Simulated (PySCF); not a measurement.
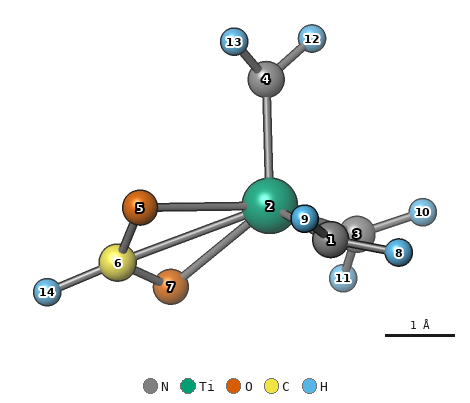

The starting structure (ball-and-stick view, seen at a tilt; atoms are numbered from 1 in the order of the input). Sticks mark near contacts. Bond lengths as drawn: C–H 1.12 Å, C–O 1.24 to 1.25 Å, C–Ti 2.38 Å, H–N 1.02 Å, N–Ti 1.84 to 1.86 Å and O–Ti 2.03 to 2.14 Å.

**Run report: CH₇N₃O₂Ti, geometry relaxation (part 1 of 2)**

The run: geometry relaxation of CH₇N₃O₂Ti. Method and program: PBE0-D3(BJ)/def2-SVP geometry optimisation, gas phase (PySCF 2.14.0).

The run did not end well.

## Input file
```
{"job": {"xc": "PBE0", "basis": "def2-SVP", "d3": "d3bj", "grid": 1, "kind": "geom"}, "charge": 0, "multiplicity": 1}
N      0.205277    -1.368122     1.194675
Ti     0.103511     0.017265    -0.035933
N      1.892155     0.291070    -0.375350
N     -0.324862     1.619374     0.796061
O     -1.959607    -0.406825    -0.439680
C     -1.590898    -0.511968    -1.617144
O     -0.402657    -0.341573    -1.969969
H      1.021554    -1.684941     1.716619
H     -0.632480    -1.606701     1.728707
H      2.654964     0.515144     0.260603
H      2.266857     0.235148    -1.321506
H      0.316202     2.319232     1.168119
H     -1.210968     1.691964     1.299466
H     -2.339049    -0.769065    -2.404668
```

The first line tells a small driver script what to run in PySCF; the rest is the geometry in Å.

Machine: 1 CPU thread, shared host.

Run as:
```bash
OMP_NUM_THREADS=1 python <driver script> task.json out
```

## Log
```
step   0  E = -1205.67756979  max force = 0.029186
step   1  E = -1205.68176954  max force = 0.014029
step   2  E = -1205.68324642  max force = 0.007832
step   3  E = -1205.68366934  max force = 0.004435
step   4  E = -1205.68387132  max force = 0.002397
step   5  E = -1205.68394066  max force = 0.001508
step   6  E = -1205.68410219  max force = 0.002835
step   7  E = -1205.68414429  max force = 0.002223
step   8  E = -1205.68417127  max force = 0.000836
step   9  E = -1205.68418411  max force = 0.001258
step  10  E = -1205.68419570  max force = 0.001394
step  11  E = -1205.68420981  max force = 0.001234
step  12  E = -1205.68423644  max force = 0.001045
step  13  E = -1205.68427524  max force = 0.002064
step  14  E = -1205.68432299  max force = 0.002664
step  15  E = -1205.68436474  max force = 0.001775
step  16  E = -1205.68437902  max force = 0.000478
step  17  E = -1205.68438415  max force = 0.000484
step  18  E = -1205.68438843  max force = 0.000972
step  19  E = -1205.68439372  max force = 0.001094
step  20  E = -1205.68440068  max force = 0.000993
step  21  E = -1205.68440689  max force = 0.001743
step  22  E = -1205.68442268  max force = 0.002057
step  23  E = -1205.68457125  max force = 0.003484
step  24  E = -1205.68467917  max force = 0.001946
step  25  E = -1205.68479444  max force = 0.001878
step  26  E = -1205.68486183  max force = 0.002366
step  27  E = -1205.68498918  max force = 0.001445
step  28  E = -1205.68509150  max force = 0.001732
step  29  E = -1205.68519657  max force = 0.001694
step  30  E = -1205.68533150  max force = 0.001847
step  31  E = -1205.68552013  max force = 0.002647
step  32  E = -1205.68574635  max force = 0.002855
step  33  E = -1205.68590728  max force = 0.001719
step  34  E = -1205.68598149  max force = 0.000966
step  35  E = -1205.68601010  max force = 0.000730
step  36  E = -1205.68602397  max force = 0.000757
step  37  E = -1205.68602979  max force = 0.000683
step  38  E = -1205.68603799  max force = 0.000504
step  39  E = -1205.68604638  max force = 0.000930
step  40  E = -1205.68606215  max force = 0.001222
step  41  E = -1205.68607886  max force = 0.000945
step  42  E = -1205.68609799  max force = 0.001067
step  43  E = -1205.68611224  max force = 0.000811
step  44  E = -1205.68612586  max force = 0.000838
step  45  E = -1205.68613324  max force = 0.000626
optimisation not converged
```

## Trajectory as extended XYZ (Å, eV, eV/Å), 16 of the 46 frames kept, from step=0 to step=45
```
14
Properties=species:S:1:pos:R:3:forces:R:3 step=0 energy=-32808.15777
N     0.2053   -1.3681    1.1947   -0.1868  -0.4451   0.5291
Ti    0.1035    0.0173   -0.0359    0.8326   0.2618   0.9614
N     1.8922    0.2911   -0.3754    0.6345   0.0649  -0.3945
N    -0.3249    1.6194    0.7961   -0.3439   0.5063   0.4104
O    -1.9596   -0.4068   -0.4397   -0.1251   0.0575   0.6398
C    -1.5909   -0.5120   -1.6171   -1.5008  -0.4549  -1.2949
O    -0.4027   -0.3416   -1.9700    0.7810   0.1036  -0.2977
H     1.0215   -1.6849    1.7166   -0.0589   0.0214  -0.2493
H    -0.6325   -1.6067    1.7287    0.0429   0.0331  -0.0917
H     2.6550    0.5151    0.2606   -0.1242  -0.0137   0.0750
H     2.2669    0.2351   -1.3215   -0.0315  -0.0162  -0.0403
H     0.3162    2.3192    1.1681   -0.0459  -0.1026  -0.2274
H    -1.2110    1.6920    1.2995    0.0565  -0.0419  -0.0892
H    -2.3390   -0.7691   -2.4047    0.0697   0.0257   0.0694
14
Properties=species:S:1:pos:R:3:forces:R:3 step=3 energy=-32808.32374
N     0.1793   -1.3921    1.2603    0.0003  -0.0265   0.1268
Ti    0.1836    0.0448    0.0764   -0.2280  -0.0702  -0.1833
N     1.9520    0.2961   -0.4127    0.1269   0.0205  -0.0234
N    -0.3708    1.6533    0.8332   -0.0204   0.0665   0.1121
O    -1.9462   -0.4159   -0.4145    0.0379   0.0032   0.0018
C    -1.5739   -0.5126   -1.5997   -0.0556  -0.0095   0.0096
O    -0.3592   -0.3318   -1.9062    0.0710   0.0206   0.0412
H     0.9858   -1.8773    1.6423   -0.0127  -0.0415  -0.0535
H    -0.6647   -1.6403    1.7731    0.0194   0.0000  -0.0107
H     2.7221    0.5243    0.2122   -0.0010  -0.0012  -0.0110
H     2.2754    0.2199   -1.3749    0.0101   0.0029   0.0184
H     0.1984    2.4729    1.0230   -0.0223   0.0160  -0.0614
H    -1.2703    1.7249    1.3050    0.0188   0.0017  -0.0097
H    -2.3019   -0.7591   -2.4044    0.0557   0.0176   0.0432
14
Properties=species:S:1:pos:R:3:forces:R:3 step=6 energy=-32808.33552
N     0.1739   -1.4059    1.2621    0.0065   0.0390   0.0057
Ti    0.1711    0.0447    0.0884    0.0543   0.0230   0.0771
N     1.9537    0.3057   -0.3782   -0.0296  -0.0109  -0.0172
N    -0.3885    1.6633    0.8303    0.0210  -0.0335   0.0117
O    -1.9385   -0.4213   -0.4053   -0.0528  -0.0210  -0.0707
C    -1.5613   -0.5119   -1.5892    0.1458   0.0358   0.0565
O    -0.3418   -0.3239   -1.8852   -0.0765  -0.0160  -0.0213
H     0.9793   -1.9542    1.5480    0.0002  -0.0088  -0.0119
H    -0.6546   -1.6802    1.7846   -0.0071   0.0006  -0.0001
H     2.7047    0.5368    0.2686   -0.0086   0.0006   0.0088
H     2.3088    0.2338   -1.3289   -0.0056  -0.0022  -0.0067
H     0.1600    2.5141    0.9102   -0.0040   0.0066  -0.0149
H    -1.2810    1.7620    1.3082   -0.0046  -0.0031   0.0033
H    -2.2764   -0.7561   -2.4007   -0.0388  -0.0102  -0.0204
14
Properties=species:S:1:pos:R:3:forces:R:3 step=9 energy=-32808.33775
N     0.1680   -1.3977    1.2823    0.0150  -0.0050   0.0006
Ti    0.1715    0.0476    0.1060   -0.0647  -0.0104   0.0053
N     1.9489    0.3061   -0.3719    0.0050  -0.0025  -0.0063
N    -0.3949    1.6606    0.8488    0.0128   0.0120  -0.0028
O    -1.9363   -0.4287   -0.4291    0.0294   0.0048   0.0101
C    -1.5355   -0.5113   -1.6050   -0.0194  -0.0100  -0.0368
O    -0.3145   -0.3178   -1.8818    0.0103   0.0041   0.0030
H     0.9619   -1.9807    1.5287   -0.0034   0.0002   0.0079
H    -0.6617   -1.6732    1.8024    0.0023  -0.0014   0.0023
H     2.6980    0.5401    0.2760    0.0026   0.0011  -0.0035
H     2.3001    0.2307   -1.3235    0.0002   0.0005   0.0031
H     0.1298    2.5294    0.8786   -0.0041   0.0014   0.0047
H    -1.2858    1.7573    1.3303    0.0031   0.0021   0.0047
H    -2.2397   -0.7553   -2.4290    0.0107   0.0031   0.0078
14
Properties=species:S:1:pos:R:3:forces:R:3 step=12 energy=-32808.33918
N     0.1594   -1.3915    1.3119   -0.0126  -0.0008   0.0004
Ti    0.1492    0.0470    0.1251   -0.0396  -0.0066  -0.0033
N     1.9221    0.3037   -0.3678    0.0019   0.0016   0.0230
N    -0.4061    1.6672    0.8644   -0.0149  -0.0012   0.0012
O    -1.9201   -0.4446   -0.4758    0.0234   0.0073   0.0318
C    -1.4934   -0.5206   -1.6450    0.0384   0.0061  -0.0002
O    -0.2696   -0.3161   -1.8890   -0.0039  -0.0065  -0.0537
H     0.9529   -1.9735    1.5618    0.0079   0.0083  -0.0067
H    -0.6696   -1.6721    1.8308    0.0002   0.0088   0.0044
H     2.6789    0.5466    0.2675   -0.0017   0.0019   0.0026
H     2.2571    0.2194   -1.3242    0.0036  -0.0011  -0.0023
H     0.1145    2.5389    0.8792    0.0101  -0.0059  -0.0104
H    -1.2895    1.7697    1.3588    0.0056  -0.0082   0.0098
H    -2.1762   -0.7673   -2.4848   -0.0184  -0.0038   0.0033
14
Properties=species:S:1:pos:R:3:forces:R:3 step=15 energy=-32808.34267
N     0.1436   -1.3616    1.3556   -0.0263  -0.0098  -0.0053
Ti    0.0998    0.0423    0.1293    0.0568   0.0155   0.0332
N     1.8780    0.3060   -0.3431    0.0028  -0.0038  -0.0229
N    -0.4327    1.6696    0.8703   -0.0268  -0.0037  -0.0085
O    -1.8749   -0.4810   -0.5524   -0.0326  -0.0082  -0.0052
C    -1.4308   -0.5564   -1.7213    0.0913   0.0200   0.0053
O    -0.2117   -0.3332   -1.9448   -0.0444  -0.0077  -0.0054
H     0.9520   -1.9191    1.6129    0.0086   0.0094  -0.0050
H    -0.6719   -1.6435    1.8951   -0.0011   0.0070   0.0009
H     2.6193    0.5741    0.3003   -0.0128   0.0036   0.0143
H     2.2306    0.2068   -1.2915   -0.0037  -0.0055  -0.0017
H     0.0943    2.5372    0.8459    0.0073  -0.0025  -0.0101
H    -1.2813    1.7840    1.4199    0.0065  -0.0062   0.0094
H    -2.1046   -0.8181   -2.5634   -0.0255  -0.0080   0.0009
14
Properties=species:S:1:pos:R:3:forces:R:3 step=18 energy=-32808.34331
N     0.1434   -1.3499    1.3645    0.0056   0.0000  -0.0038
Ti    0.0994    0.0443    0.1288   -0.0106  -0.0026  -0.0101
N     1.8756    0.3078   -0.3496    0.0012  -0.0010   0.0061
N    -0.4392    1.6726    0.8610    0.0070   0.0034  -0.0033
O    -1.8698   -0.4925   -0.5515    0.0100   0.0006  -0.0015
C    -1.4259   -0.5726   -1.7208   -0.0500  -0.0128   0.0028
O    -0.2104   -0.3450   -1.9493    0.0222   0.0081   0.0061
H     0.9564   -1.9006    1.6221   -0.0028   0.0006   0.0083
H    -0.6691   -1.6283    1.9099    0.0003  -0.0041  -0.0016
H     2.6060    0.5885    0.3010    0.0033   0.0042  -0.0059
H     2.2378    0.1984   -1.2930    0.0018  -0.0027   0.0009
H     0.0847    2.5413    0.8155   -0.0051   0.0033  -0.0015
H    -1.2740    1.7873    1.4309    0.0032   0.0018   0.0041
H    -2.1053   -0.8441   -2.5566    0.0139   0.0013  -0.0007
14
Properties=species:S:1:pos:R:3:forces:R:3 step=21 energy=-32808.34381
N     0.1686   -1.2924    1.4109    0.0297   0.0574   0.0259
Ti    0.0947    0.0541    0.1239   -0.0393  -0.0156  -0.0896
N     1.8596    0.3206   -0.3951   -0.0318  -0.0008   0.0826
N    -0.4511    1.7099    0.7893    0.0533  -0.0209   0.0601
O    -1.8658   -0.5635   -0.5058   -0.0231  -0.0056   0.0037
C    -1.4369   -0.6800   -1.6776    0.0091   0.0060   0.0340
O    -0.2320   -0.4242   -1.9319    0.0100  -0.0022  -0.0177
H     0.9972   -1.7875    1.7256   -0.0052  -0.0031   0.0031
H    -0.6458   -1.5694    1.9544   -0.0098  -0.0196  -0.0181
H     2.5739    0.6853    0.2318    0.0217   0.0046  -0.0365
H     2.2273    0.1390   -1.3243    0.0147   0.0009  -0.0086
H     0.0548    2.5812    0.6586   -0.0094   0.0020  -0.0175
H    -1.2181    1.8416    1.4444   -0.0128  -0.0001  -0.0125
H    -2.1169   -1.0079   -2.4914   -0.0069  -0.0031  -0.0089
14
Properties=species:S:1:pos:R:3:forces:R:3 step=24 energy=-32808.35122
N     0.2366   -1.1289    1.5108    0.0067   0.0484   0.0547
Ti    0.0925    0.0742    0.0983   -0.0564  -0.0175  -0.0701
N     1.8362    0.3449   -0.4897   -0.0032  -0.0011   0.0618
N    -0.4603    1.7658    0.6561    0.1001   0.0156   0.0943
O    -1.8673   -0.7146   -0.3765   -0.0024   0.0049   0.0294
C    -1.4734   -0.9119   -1.5471    0.0273  -0.0067  -0.0593
O    -0.2975   -0.6024   -1.8778   -0.0231  -0.0039   0.0202
H     1.0776   -1.5147    1.9277    0.0030   0.0053  -0.0090
H    -0.5934   -1.4332    2.0159   -0.0052  -0.0324  -0.0368
H     2.5257    0.8946    0.0176    0.0097   0.0123  -0.0359
H     2.2065   -0.0003   -1.3709    0.0109  -0.0026  -0.0033
H    -0.0573    2.6287    0.2999   -0.0247  -0.0082  -0.0317
H    -1.0628    1.9638    1.4509   -0.0210  -0.0125  -0.0214
H    -2.1535   -1.3589   -2.3024   -0.0217  -0.0016   0.0072
```

Timing: the PBE0-D3(BJ)/def2-SVP geometry optimisation behind this (14 atoms in its input) lasted 8.7 min of wall time on one thread of Arm Neoverse V1, with a peak memory of 0.76 GiB. The machine was shared, so the time is rough.
